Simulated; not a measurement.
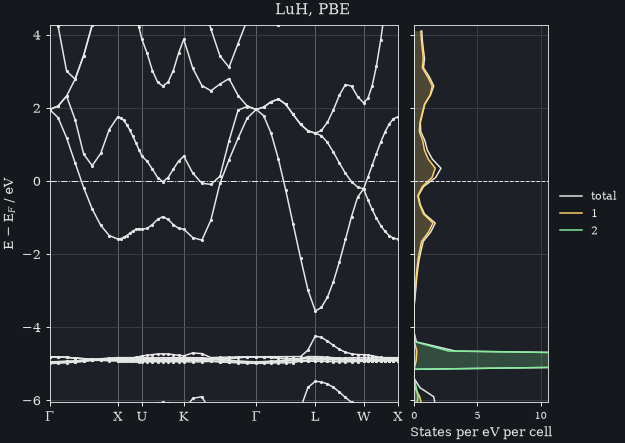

Band structure and density of states. Energies are counted from the Fermi level. The path runs straight from each named point to the next. The partial curves are projected on Löwdin-orthogonalised atomic shells.

The material is LuH, space group Fm-3m, 2 atoms in the cell, a structure borrowed from another compound.

DFT with PBE, PAW plane waves, no spin polarisation, 9×9×9 k mesh, 420 eV cutoff.

**The numbered curves are projections. Which is which? The candidates: Lu 4f, Lu 5d.**

1 is Lu 5d; 2 is Lu 4f.

**Metal, semiconductor or insulator?**

A metal: 2 bands cross the Fermi level along this path.

The structure was built from a prototype or by substitution, so it need not be a known phase. The cell is at 8 GPa in this functional. Spin-orbit coupling is left out, which matters for Lu.

Run time: the run behind this (2 atoms in its input) took 11 s of wall time on one thread (processor not recorded). The program was a development build.
